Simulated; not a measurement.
# CoSi2/CaF2/CoSi2: conductance against the thickness of the layer, part 4 of 6

Wanted: T(E), the conductance and its decay constant for CoSi2/CaF2/CoSi2. Both electrodes are CoSi2 fluorite(111); the barrier is CaF2 fluorite(111) (whole trilayers). In the first transport cell, after relaxation, the nearest pair of electrode and barrier is Si–F at 3.02 Å, along the normal, too long for a bond, at the lower face and Si–F at 3.02 Å, along the normal, too long for a bond, at the upper one. A gap without bonds adds to the barrier. All share a net of side 3.79 Å, which strains the lower electrode by +0.0 % and the barrier by -2.7 %, against typed lattice constants near PBE's. The first steps treat the bulk electrodes alone.

PBE DFT, plane waves, PAW files (the session's first sound run).

So far, transmission at the Fermi level (a spin, zone mean): step 4 (T(E) of the junction) 5.1e-8. Also channels of the lower lead: step 4 1.27.

## 5. Conductance, atomic planes in the barrier 6, gap between the electrodes 11.01 Å

Level of this step: PBE DFT, plane waves, PAW files; ballistic transmission by layer matching between semi-infinite leads.

System of this step: CoSi2/CaF2/CoSi2. The cell holds 58 atoms: 18 Co, 34 Si, 4 F and 2 Ca. Cell: a = 3.790 Å, b = 3.790 Å, c = 75.822 Å, α = 90.0°, β = 90.0°, γ = 120.0°. Regions: left electrode, 26 atoms (9 Co and 17 Si); barrier, 6 atoms (4 F and 2 Ca); right electrode, 26 atoms (17 Si and 9 Co). Vacuum lies along c.

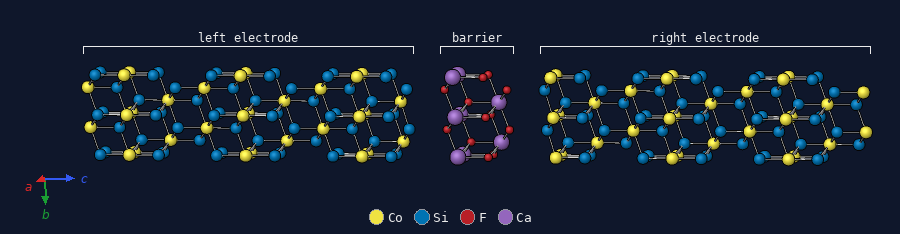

The cell of this step (cobalt yellow, silicon blue, fluorine red, calcium purple). 1×2×1 cells are drawn. Some periodic images of atoms are drawn too.

The conductance needs T(E) within ten thermal energies of the Fermi level, on steps under 1.5 kT, and a finer mesh (24×24), since the current can rest on few wavevectors.

File input.yaml:

```yaml
crystal:
  lattice:
    - [3.79, 0.0, 0.0]
    - [-1.895, 3.2822362803, 0.0]
    - [0.0, 0.0, 75.8217105651]
  atoms:
    - { symbol: Co, position: [0.66666667, 0.33333333, 0.0923218422] }
    - { symbol: Si, position: [0.0, 0.0, 0.1024907301] }
    - { symbol: Si, position: [0.66666667, 0.33333333, 0.1229280585] }
    - { symbol: Co, position: [0.0, 0.0, 0.1330969465] }
    - { symbol: Si, position: [0.33333333, 0.66666667, 0.1432658344] }
    - { symbol: Si, position: [0.0, 0.0, 0.1637031628] }
    - { symbol: Co, position: [0.33333333, 0.66666667, 0.1738720507] }
    - { symbol: Si, position: [0.66666667, 0.33333333, 0.1840409386] }
    - { symbol: Si, position: [0.33333333, 0.66666667, 0.204478267] }
    - { symbol: Co, position: [0.66666667, 0.33333333, 0.2146471549] }
    - { symbol: Si, position: [0.0, 0.0, 0.2248160428] }
    - { symbol: Si, position: [0.66666667, 0.33333333, 0.2452533712] }
    - { symbol: Co, position: [0.0, 0.0, 0.2554222591] }
    - { symbol: Si, position: [0.33333333, 0.66666667, 0.265591147] }
    - { symbol: Si, position: [0.0, 0.0, 0.2860284755] }
    - { symbol: Co, position: [0.33333333, 0.66666667, 0.2961973634] }
    - { symbol: Si, position: [0.66666667, 0.33333333, 0.3063662513] }
    - { symbol: Si, position: [0.33333333, 0.66666667, 0.3268035797] }
    - { symbol: Co, position: [0.66666667, 0.33333333, 0.3369724676] }
    - { symbol: Si, position: [0.0, 0.0, 0.3471413555] }
    - { symbol: Si, position: [0.66666667, 0.33333333, 0.3675786839] }
    - { symbol: Co, position: [0.0, 0.0, 0.3777475718] }
    - { symbol: Si, position: [0.33333333, 0.66666667, 0.3879164597] }
    - { symbol: Si, position: [0.0, 0.0, 0.4083537881] }
    - { symbol: Co, position: [0.33333333, 0.66666667, 0.418522676] }
    - { symbol: Si, position: [0.66666667, 0.33333333, 0.427372448] }
    - { symbol: F, position: [0.66666667, 0.33333333, 0.4672295743] }
    - { symbol: Ca, position: [0.0, 0.0, 0.4784422956] }
    - { symbol: F, position: [0.33333333, 0.66666667, 0.489543318] }
    - { symbol: F, position: [0.0, 0.0, 0.5104566677] }
    - { symbol: Ca, position: [0.33333333, 0.66666667, 0.5215576705] }
    - { symbol: F, position: [0.66666667, 0.33333333, 0.5327704114] }
    - { symbol: Si, position: [0.66666667, 0.33333333, 0.5726275514] }
    - { symbol: Co, position: [0.0, 0.0, 0.581477324] }
    - { symbol: Si, position: [0.33333333, 0.66666667, 0.5916462119] }
    - { symbol: Si, position: [0.0, 0.0, 0.6120835403] }
    - { symbol: Co, position: [0.33333333, 0.66666667, 0.6222524282] }
    - { symbol: Si, position: [0.66666667, 0.33333333, 0.6324213161] }
    - { symbol: Si, position: [0.33333333, 0.66666667, 0.6528586445] }
    - { symbol: Co, position: [0.66666667, 0.33333333, 0.6630275324] }
    - { symbol: Si, position: [0.0, 0.0, 0.6731964203] }
    - { symbol: Si, position: [0.66666667, 0.33333333, 0.6936337487] }
    - { symbol: Co, position: [0.0, 0.0, 0.7038026366] }
    - { symbol: Si, position: [0.33333333, 0.66666667, 0.7139715245] }
    - { symbol: Si, position: [0.0, 0.0, 0.734408853] }
    - { symbol: Co, position: [0.33333333, 0.66666667, 0.7445777409] }
    - { symbol: Si, position: [0.66666667, 0.33333333, 0.7547466288] }
    - { symbol: Si, position: [0.33333333, 0.66666667, 0.7751839572] }
    - { symbol: Co, position: [0.66666667, 0.33333333, 0.7853528451] }
    - { symbol: Si, position: [0.0, 0.0, 0.795521733] }
    - { symbol: Si, position: [0.66666667, 0.33333333, 0.8159590614] }
    - { symbol: Co, position: [0.0, 0.0, 0.8261279493] }
    - { symbol: Si, position: [0.33333333, 0.66666667, 0.8362968372] }
    - { symbol: Si, position: [0.0, 0.0, 0.8567341656] }
    - { symbol: Co, position: [0.33333333, 0.66666667, 0.8669030535] }
    - { symbol: Si, position: [0.66666667, 0.33333333, 0.8770719415] }
    - { symbol: Si, position: [0.33333333, 0.66666667, 0.8975092699] }
    - { symbol: Co, position: [0.66666667, 0.33333333, 0.9076781578] }
kpoints:
  mp_grid: { grid: [8, 8, 1] }
scf:
  occupations: { method: fermi_dirac, width: 0.1 }
  max_iter: 150
hamiltonian:
  xc: pbe
output:
  transmission:
    kmesh: [24, 24]
    e_range: [-0.26, 0.27]
    de: 0.0375
    leads: [[11, 14], [44, 47]]
```

Command:

```
> dft run input.yaml --threads 8 --pin off --max-ram 24576MiB --backend cpu --events-out ev --progress --plain --runs-dir out
```

Numbers of over 12 decimals in the logs are rounded to 6 here.

What it wrote:

```text
[...]
Crystal: 58 atoms, lattice volume = 943.197 Å³
Basis set: ecut = 420 eV, 18469 PW (Γ)
Bands: 303, of which v1, the nominal top of the filled ones, is band 245 counted from 1 (244 counted from 0)
Symmetry: 12 space group operations
[...]
k-points: 10 of 64
[...]
SCF iter   1: F=—  HF=-120786.189947 eV  |F-HF|=—  |Δ(HF+E_count)|=         —  Δρ=1.10e-2  dr2=2.29e1  ethr=1.77e-3  ⟨swp⟩=8.6  Hψ=15625  notcnv=0  defer=159
[...]
SCF iter  12: F=-120785.996526 eV  HF=-120785.996526 eV  |F-HF|=4.37e-8  |Δ(HF+E_count)|=   2.01e-9  Δρ=2.35e-6  dr2=5.55e-8  ethr=2.04e-11  ⟨swp⟩=17.5  Hψ=14999  notcnv=0
SCF 1 converged in 12 iterations: F = -120785.996526 eV  dr2 = 5.55e-8
[...]
transmission: 344 of 3416 steps passed
transmission: 688 of 3416 steps passed
[...]
transmission: 3416 of 3416 steps passed
SCF converged after 12 iterations
Free energy (F): -120785.996526 eV
[...]
Internal energy: -120785.197866 eV  (E = F + TS)
E sigma→0 (E₀):  -120785.597196 eV
Entropy (-TS):   -0.798660 eV (-13.770 meV/atom)
Fermi energy:    8.853479 eV
[...]
--- Band table (eV; the first three rows and the last of 10) ---
  k-point 0: bands = [... 241 lower, 10.3819, 10.6115, 10.6232, 10.7839, 10.7857, 10.8923, 10.8923, 10.8924, ... 54 higher]
  k-point 1: bands = [... 241 lower, 9.8727, 10.1243, 10.1244, 10.2463, 10.2483, 10.3499, 10.3499, 10.5491, ... 54 higher]
  k-point 2: bands = [... 241 lower, 9.0384, 9.2655, 9.2658, 9.3988, 9.3988, 9.6810, 9.6812, 9.7588, ... 54 higher]
  k-point 9: bands = [... 241 lower, 8.2426, 8.2950, 8.2950, 8.3317, 8.3317, 8.3457, 8.3457, 8.3750, ... 54 higher]
--- Transmission ---
  basis      : 109 plane waves across, 56 finite elements along
  points     : 61, standing for a mesh of 24 x 24
  filling    : by the input's occupations and mesh, since the crystals that have channels conduct as metals do. If one of these is a semiconductor, that mesh has misplaced its level
[...]
filled         : 11.0 meV over the level at which it is neutral
    channels       : 1.307292e0 a spin
    conductance    : 8.1030e14 S/m² at 300 K; may be off by some 0.0 % by where its bands' edges are placed, 3.7 % from the k-mesh, 0.8 % from the distance to neutral
    slowest decay  : 0.0876 /Å at (0.3333, 0.2083)
[...]
filled         : 11.0 meV over the level at which it is neutral
    channels       : 1.307292e0 a spin
[...]
slowest decay  : 0.0876 /Å at (0.3333, 0.2083)
  junction   : crystal 0 to crystal 1, 20.91 to 54.91 Å
    transmission   : 4.748096e-6 a spin
    conductance    : 3.1326e9 S/m² at 300 K (3.4095e9 on every other point, 3.1449e9 on every other energy)
    error estimate : 0.4 % from the energy spacing and 0.4 % from band edges of the leads and from resonances (wavevectors taken as independent; lower de), 9.4 % from the k-mesh, 69.7 % from the steps of its leads' Hamiltonians or their offsets (lay more layers), 3.4 % from the distance to neutral
    resistance     : 3.1922e2 Ω µm² beyond half of each lead's own
```

Elapsed: 3.1 min, on 8 threads of Arm Neoverse V1, shared host; peak memory 11 GiB; 21 min of CPU time.

This step gave:

```
free energy                                         : -120785.9965 eV
Fermi energy                                        : 8.853 eV
transmission at the Fermi level (a spin, zone mean) : 4.75e-6
channels of the lower lead                          : 1.307
channels of the upper lead                          : 1.307
ballistic conductance of the lower lead             : 8.10e14 S/m²
ballistic conductance of the upper lead             : 8.10e14 S/m²
junction conductance                                : 3.13e9 S/m²
error estimates by source, in the log's order       : 0.4, 0.4, 9.4, 69.7, 3.4 %
resistance-area product beyond the leads            : 319.2 Ω um²
```

One spin. Table of transmission, zone mean by energy, zero at the Fermi level:

```csv
energy (eV),"transmission, zone mean"
-0.260,5.3e-6
-0.223,5.6e-6
-0.185,5.9e-6
-0.147,5.6e-6
-0.110,5.4e-6
-0.072,5.4e-6
-0.035,5.3e-6
0.003,4.7e-6
0.040,4.3e-6
0.077,4.7e-6
0.115,4.7e-6
0.152,4.4e-6
0.190,4.2e-6
0.228,4.2e-6
0.265,4.5e-6
```

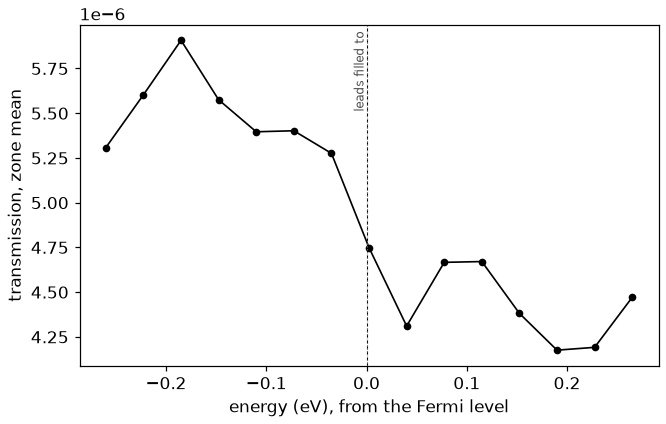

Transmission, zone mean, plotted against energy.

One spin. The open channels, zone mean, lower lead = upper lead by energy, zero at the Fermi level:

```csv
energy (eV),"open channels, zone mean, lower lead = upper lead"
-0.260,1.56
-0.223,1.54
-0.185,1.49
-0.147,1.44
-0.110,1.40
-0.072,1.38
-0.035,1.32
0.003,1.31
0.040,1.26
0.077,1.21
0.115,1.21
0.152,1.20
0.190,1.16
0.228,1.14
0.265,1.09
```

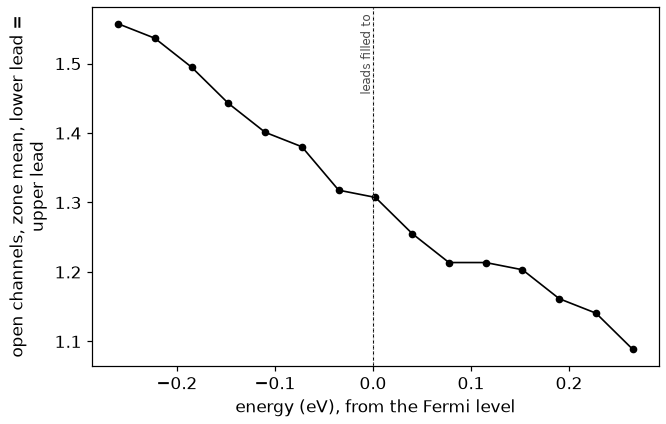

Open channels, zone mean, lower lead = upper lead against energy.

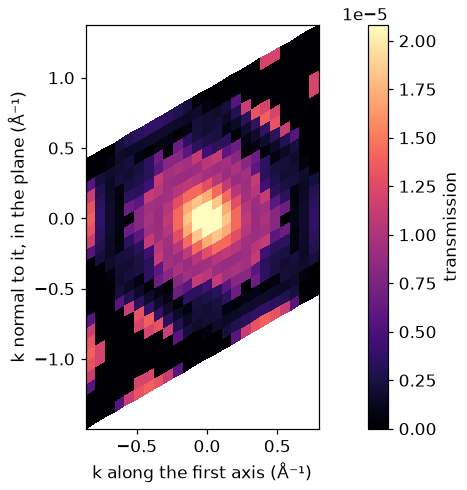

Transmission over k1 and k2. At 0.0025 eV from the Fermi level.

G = 3.1e9 S/m² (1/G = 319 Ω µm²). The largest error estimate is 70 %, from the leads' potential steps. In the worse lead the potential repeats within 6.9 meV, which the program lets pass, though it still puts 70 % of error on the junction's conductance through them. By hand, Landauer's formula with T at one energy: G = (e²/h) ΣT / A = 3.874e-5 S × 9.5e-6 / 12.44 Å² = 3.0e9 S/m², with T summed over both spins. The printed value averages T over the Fermi window and is 1.1 times this.

[end of part 4 of 6]

[Logs are printed without paths, hosts, clocks, repeated set-up lines and the standing remarks that a program may print on its own settings, such as how far it seeks lower states.]

[Hosts, paths, dates, database ids (printed as entryN), source tags and the programs' standing remarks are cut or masked in the printed files.]
